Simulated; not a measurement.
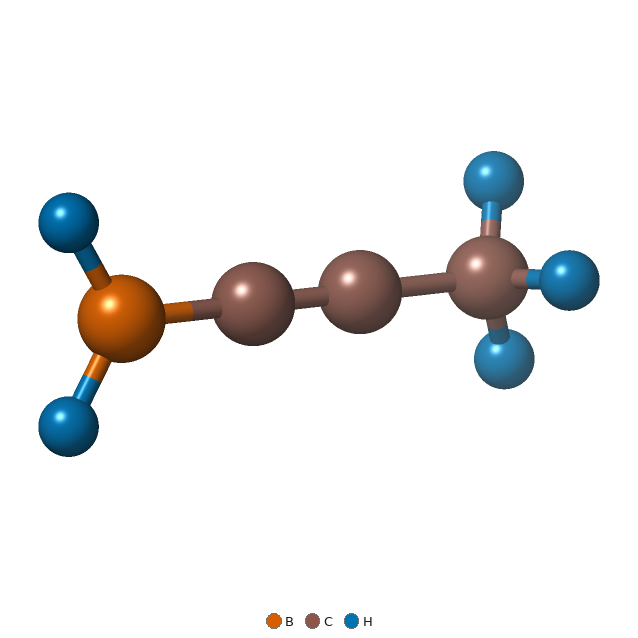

The computed structure is the end point of a PBE0-D4/def2-TZVP optimisation. No frequency run is at hand to confirm it as a minimum. Level of theory: RKS PBE0-D4/def2-TZVPP.

Estimate the dispersion correction.

−10.0 kJ/mol.

What is the HOMO–LUMO gap?

5.46 eV.

Give the HOMO energy (Kohn–Sham orbital) at this level.

−7.45 eV.

Time and hardware: a run of the PBE0-D4/def2-TZVPP calculation behind this (9 atoms in its input) took 2.5 s on 2 threads of Intel Xeon Platinum 8259CL. The host was shared, and the program was a development build.
